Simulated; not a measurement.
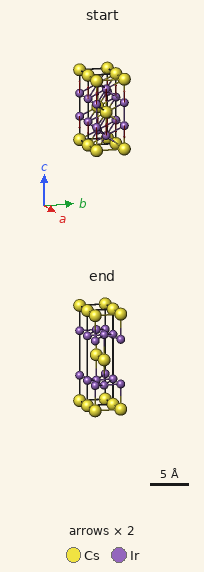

The structure of solid CsIr$_{2}$ (built on the MoSi2 (C11b)_139 type) (coarse preliminary run) before (top) and after (bottom) a relaxation, at one scale. The red arrows give the displacements (the part carried along by the change of the cell is left out), magnified 2 times.

Style: ball-and-stick. Shown: the conventional cell (2 times the calculation's cell), repeated 2 × 1 × 1 with one cell outlined, slightly off an axis. Lengths and directions refer to the drawn axes.

Case: MoSi2 (C11b) type (I4/mmm, No. 139).

All numbers below come from an electronic-structure code, DFT PBE, scalar-relativistic, plane waves, PAW. Settings: plane-wave cutoff 420 eV; k-point mesh 6 × 6 × 6; occupations gaussian; smearing width 0.1 eV; no spin polarisation; cell and atoms relaxed; force threshold 0.04 eV/Å; at most 70 steps.

What changed between the two?

Answer. The largest moves relative to the cell, 0.89 Å, are those of Ir atoms. Cs stays in place. The volume changes by +15.4 %, with a = b 3.845 → 3.538 Å (−8.0 %), c 9.432 → 12.857 Å (+36.3 %). Some distances before and after: Ir–Ir 3.113 → 6.033 Å, Cs–Ir 3.133 → 3.919 Å, Ir–Ir 3.156 → 2.533 Å, Cs–Cs 3.845 → 3.538 Å. Bond angles that change, for instance: Ir–Ir–Ir 118.9° → 162.0°, Cs–Ir–Ir 59.5° → 81.0°, Ir–Ir–Ir 75.0° → 88.6°. The space group stays I4/mmm (No. 139). The energy falls by 1417 meV per atom in 14 accepted moves (19 points after the start). Largest force component: 1.5 eV/Å at the start, 0.037 eV/Å at the end. Pressure: −7.95 GPa at the start and −0.07 GPa at the end. The line search rejected the trial steps at points 10, 11, 12 of the run, counted from 0. At 2 points the geometry stayed and the basis and grid were re-selected for the new cell (energy shift of 57.8 meV per atom at most each time). The run took 59 s on 1 thread of Arm Neoverse V2 (shared host), peak memory 0.37 GiB.
